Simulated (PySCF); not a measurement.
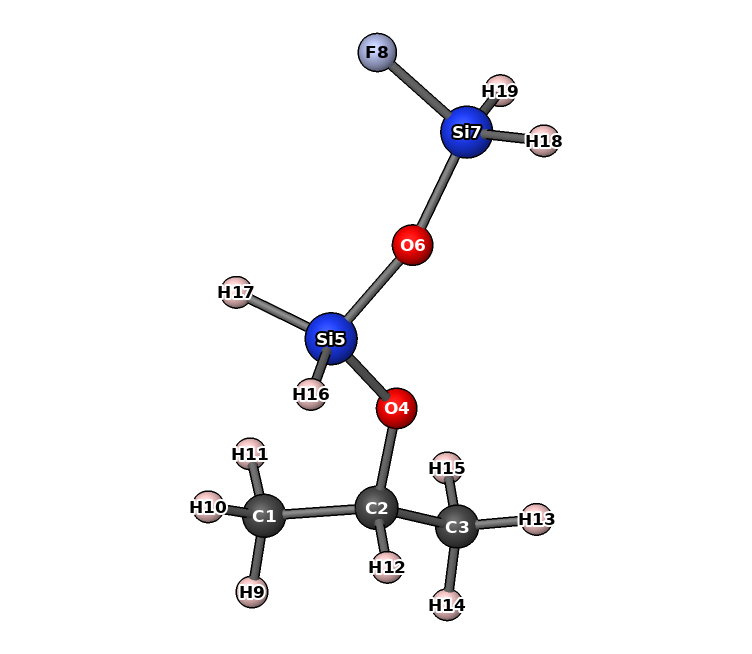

The questions are on isotropic NMR shieldings of the Si atoms. The geometry was computed by an optimisation with GFN2-xTB. No frequency run is at hand to confirm it as a minimum. Method: GIAO PBE0/pcSseg-1 NMR shielding, non-relativistic, gas phase (PySCF 2.14.0).

Give the isotropic NMR shieldings of the Si atoms atom by atom.

```
atom  σ (ppm)
 Si5    396.1
 Si7    384.7
```

The geometry is semi-empirical. Around Si such bond lengths and angles can be off by a tenth of an ångström or more and by several degrees, and values that hang on the shape move with them.

The PBE0/pcSseg-1 NMR shielding run behind this (19 atoms in its input) took 40 s (wall time) on one thread of Arm Neoverse V1, with a peak memory of 0.92 GiB. The host was shared with other jobs.
